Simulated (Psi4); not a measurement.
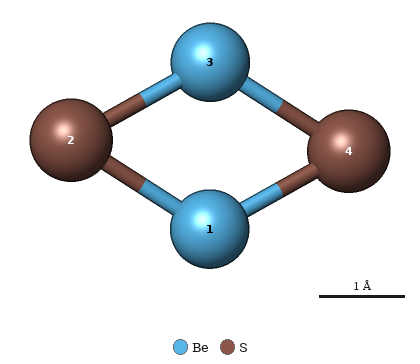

The input geometry (ball-and-stick view, seen at a tilt; atoms are numbered from 1 in the order of the input). Sticks mark near contacts. Bond lengths as drawn: Be–S 1.97 to 1.98 Å.

**Energy and gradient calculation, with input and output: Be₂S₂**

The run: energy and gradient calculation of Be₂S₂ ((BeS)2 ring). Method and program: HF/STO-3G, RHF (Psi4 1.11).

The geometry comes from this level: GFN2-xTB.

The input (calc.py)
```python
import psi4

psi4.set_memory('1600 MB')
psi4.set_num_threads(1)
psi4.core.set_output_file('run.log', False)

m = psi4.geometry("""
0 1
Be    -0.163610     0.458440    -0.865020
S      1.547970     0.711670     0.078920
Be     0.163550    -0.458440     0.865820
S     -1.547910    -0.711670    -0.079720
symmetry c1
no_reorient
no_com
""")

psi4.set_options({
    'basis': 'STO-3G',
    'puream': True,
    'e_convergence': 1e-09,
    'd_convergence': 1e-08,
    'scf_type': 'pk',
})

e = psi4.gradient('hf', molecule=m)
print('gradient / Eh bohr^-1')
print(e.np.round(6))
for k, v in sorted(psi4.core.scalar_variables().items()):
    print(f'{k:45s} {v:18.10f}')
```

Command:
```bash
python calc.py
```

What the program printed
```
gradient() will perform analytic gradient computation.

   => Loading Basis Set <=

    Name: STO-3G
    Role: ORBITAL
    Keyword: BASIS

         ---------------------------------------------------------
                                   SCF
                              RHF Reference
                        1 Threads,   1525 MiB Core
         ---------------------------------------------------------

  ==> Geometry <==

    Molecular point group: c1
    Full point group: C1

    Geometry (in Angstrom), charge = 0, multiplicity = 1:

       Center              X                  Y                   Z               Mass
    ------------   -----------------  -----------------  -----------------  -----------------
         BE          -0.163610000000     0.458440000000    -0.865020000000     9.012183065000
         S            1.547970000000     0.711670000000     0.078920000000    31.972071174400
         BE           0.163550000000    -0.458440000000     0.865820000000     9.012183065000
         S           -1.547910000000    -0.711670000000    -0.079720000000    31.972071174400

  Running in c1 symmetry.

  Rotational constants: A =      0.94867  B =      0.09063  C =      0.08273 [cm^-1]
  Rotational constants: A =  28440.49799  B =   2717.00037  C =   2480.07222 [MHz]
  Nuclear repulsion =  112.621846743421230

  Charge       = 0
  Multiplicity = 1
  Electrons    = 40
  Nalpha       = 20
  Nbeta        = 20

  ==> Algorithm <==

  SCF Algorithm Type is PK.
  DIIS enabled.
  MOM disabled.
  Fractional occupation disabled.
  Guess Type is SAD.
  Energy threshold   = 1.00e-09
  Density threshold  = 1.00e-08
  Integral threshold = 1.00e-12

  ==> Primary Basis <==

  Basis Set: STO-3G
    Blend: STO-3G
    Number of shells: 16
    Number of basis functions: 28
    Number of Cartesian functions: 28
    Spherical Harmonics?: true
    Max angular momentum: 1

  ==> Integral Setup <==

  Using in-core PK algorithm.
   Calculation information:
      Number of atoms:                   4
      Number of AO shells:              16
      Number of primitives:             48
      Number of atomic orbitals:        28
      Number of basis functions:        28

      Integral cutoff                 1.00e-12
      Number of threads:                 1

  Performing in-core PK
  Using 165242 doubles for integral storage.
  We computed 7978 shell quartets total.
  Whereas there are 9316 unique shell quartets.

  ==> DiskJK: Disk-Based J/K Matrices <==

    J tasked:                  Yes
    K tasked:                  Yes
    wK tasked:                  No
    Memory [MiB]:             1144
    Schwarz Cutoff:          1E-12

  Minimum eigenvalue in the overlap matrix is 1.7390302917E-01.
  Reciprocal condition number of the overlap matrix is 6.9479838761E-02.
    Using symmetric orthogonalization.

  ==> Pre-Iterations <==

  SCF Guess: Superposition of Atomic Densities via on-the-fly atomic UHF (no occupation information).

   -------------------------
    Irrep   Nso     Nmo
   -------------------------
     A         28      28
   -------------------------
    Total      28      28
   -------------------------

  ==> Iterations <==

                        Total Energy        Delta E     RMS |[F,P]|

   @RHF iter SAD:  -813.64789307012825   -8.13648e+02   0.00000e+00
   @RHF iter   1:  -815.25849144602569   -1.61060e+00   1.22690e-02 ADIIS/DIIS
   @RHF iter   2:  -815.36178901875701   -1.03298e-01   5.26180e-03 ADIIS/DIIS
   @RHF iter   3:  -815.38267731321980   -2.08883e-02   6.81144e-04 ADIIS/DIIS
   @RHF iter   4:  -815.38363925560952   -9.61942e-04   1.31819e-04 ADIIS/DIIS
   @RHF iter   5:  -815.38367659744711   -3.73418e-05   1.90527e-05 DIIS
   @RHF iter   6:  -815.38367734808674   -7.50640e-07   5.04321e-06 DIIS
   @RHF iter   7:  -815.38367740787555   -5.97888e-08   6.47180e-07 DIIS
   @RHF iter   8:  -815.38367740863089   -7.55335e-10   9.08522e-08 DIIS
   @RHF iter   9:  -815.38367740864260   -1.17097e-11   3.10467e-08 DIIS
   @RHF iter  10:  -815.38367740864328   -6.82121e-13   8.20763e-09 DIIS
  Energy and wave function converged.

  ==> Post-Iterations <==

    Orbital Energies [Eh]
    ---------------------

    Doubly Occupied:

       1A    -90.713651     2A    -90.713636     3A     -8.614304
       4A     -8.614002     5A     -6.244808     6A     -6.244744
       7A     -6.244413     8A     -6.244358     9A     -6.242824
      10A     -6.242408    11A     -4.530953    12A     -4.530548
      13A     -0.837837    14A     -0.800799    15A     -0.407551
      16A     -0.331744    17A     -0.321100    18A     -0.315597
      19A     -0.285196    20A     -0.216407

    Virtual:

      21A      0.117520    22A      0.223364    23A      0.249043
      24A      0.276385    25A      0.461574    26A      0.527142
      27A      0.568758    28A      0.687381

    Final Occupation by Irrep:
              A
    DOCC [    20 ]
    NA   [    20 ]
    NB   [    20 ]

  @RHF Final Energy:  -815.38367740864328

   => Energetics <=

    Nuclear Repulsion Energy =            112.6218467434212300
    One-Electron Energy =               -1358.6172866380920823
    Two-Electron Energy =                 430.6117624860274873
    Total Energy =                       -815.3836774086433934

Computation Completed

Properties will be evaluated at   0.000000,   0.000000,   0.000000 [a0]

Properties computed using the SCF density matrix

 Multipole Moments:

 ------------------------------------------------------------------------------------
     Multipole            Electronic (a.u.)      Nuclear  (a.u.)        Total (a.u.)
 ------------------------------------------------------------------------------------

 L = 1.  Multiply by 2.5417464519 to convert [e a0] to [Debye]
 Dipole X            :         -0.0013008            0.0013606            0.0000598
 Dipole Y            :         -0.0004359            0.0000000           -0.0004359
 Dipole Z            :          0.0199280           -0.0181414            0.0017866
 Magnitude           :                                                    0.0018400

 ------------------------------------------------------------------------------------

	total time  =          0 seconds =       0.00 minutes

         ------------------------------------------------------------
                                   SCF GRAD
         ------------------------------------------------------------

  ==> Geometry <==

    Molecular point group: c1
    Full point group: C1

    Geometry (in Angstrom), charge = 0, multiplicity = 1:

       Center              X                  Y                   Z               Mass
    ------------   -----------------  -----------------  -----------------  -----------------
         BE          -0.163610000000     0.458440000000    -0.865020000000     9.012183065000
         S            1.547970000000     0.711670000000     0.078920000000    31.972071174400
         BE           0.163550000000    -0.458440000000     0.865820000000     9.012183065000
         S           -1.547910000000    -0.711670000000    -0.079720000000    31.972071174400

  Nuclear repulsion =  112.621846743421230

  ==> Basis Set <==

  Basis Set: STO-3G
    Blend: STO-3G
    Number of shells: 16
    Number of basis functions: 28
    Number of Cartesian functions: 28
    Spherical Harmonics?: true
    Max angular momentum: 1

  ==> DirectJKGrad: Integral-Direct SCF Gradients <==

    Gradient:                    1
    J tasked:                  Yes
    K tasked:                  Yes
    wK tasked:                  No
    Integrals threads:           1
    Schwarz Cutoff:          1E-12

  -Total Gradient:
     Atom            X                  Y                   Z
    ------   -----------------  -----------------  -----------------
       1       -0.003773540204     0.011612396891    -0.021565832628
       2        0.058320244631     0.026955929964     0.002695383588
       3        0.003777466580    -0.011672328428     0.021791942116
       4       -0.058324171013    -0.026895998428    -0.002921493077

	total time  =          0 seconds =       0.00 minutes
```

Standard output
```
gradient / Eh bohr^-1
[[-0.003774  0.011612 -0.021566]
 [ 0.05832   0.026956  0.002695]
 [ 0.003777 -0.011672  0.021792]
 [-0.058324 -0.026896 -0.002921]]
CURRENT ENERGY                                   -815.3836774086
CURRENT REFERENCE ENERGY                         -815.3836774086
DD SOLVATION ENERGY                                 0.0000000000
HF KINETIC ENERGY                                 805.5582748184
HF POTENTIAL ENERGY                             -1620.9419522270
HF TOTAL ENERGY                                  -815.3836774086
HF VIRIAL RATIO                                     2.0121970103
NUCLEAR REPULSION ENERGY                          112.6218467434
ONE-ELECTRON ENERGY                             -1358.6172866381
PCM POLARIZATION ENERGY                             0.0000000000
PE ENERGY                                           0.0000000000
SCF ITERATION ENERGY                             -815.3836774086
SCF ITERATIONS                                     10.0000000000
SCF TOTAL ENERGY                                 -815.3836774086
TWO-ELECTRON ENERGY                               430.6117624860
```

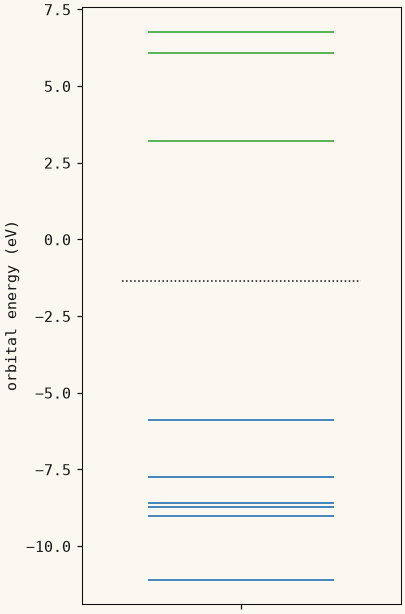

Orbital energies near the frontier; the dotted line parts filled from empty levels, and levels within 0.02 eV of each other stand side by side. Highest filled −5.89 eV, lowest empty 3.20 eV, 9.09 eV apart.

Key numbers

| quantity | value |
| --- | --- |
| outcome | converged |
| total energy | −815.383677 hartree |
| basis functions | 28 |
| largest force | 3.307 eV/Å |
| HOMO | −5.89 eV |
| LUMO | 3.20 eV |
| dipole moment | 0.00 D |
| hardware | 1 thread of AMD EPYC (Zen 5), 16 GiB of memory available, shared host |
| wall time | 1.6 s |
| peak memory | 0.18 GiB |
